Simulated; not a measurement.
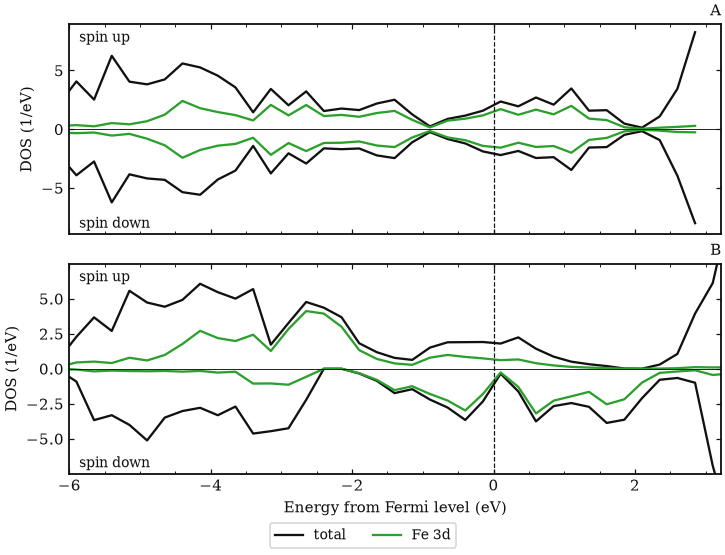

Spin-resolved densities of states of LaFeAsO, space group P1, 8 atoms in the cell, in two magnetic states on the same cell (spin down negative; each from its own Fermi level). Level of theory: DFT with r2SCAN, PAW plane waves, spin-polarised, 5×5×2 k mesh.

### Which panel is which state: ferromagnetic and antiferromagnetic?

A is antiferromagnetic (net moment 0.0 μB, local moments 5.4 μB in all, metal); B is ferromagnetic (net moment 4.3 μB, local moments 5.0 μB in all, metal). Unequal spin channels mark a net moment; equal ones mean that moments cancel or are absent.

### Which of these states is lowest in energy?

The antiferromagnetic one; the ferromagnetic state lies 47 meV an atom higher. Other orders weren't compared here.

Cost: two timed runs behind this (inputs of 8 atoms) took 4 min of wall time each, on one thread of Arm Neoverse V1. The hosts were shared, and the program was a development build.
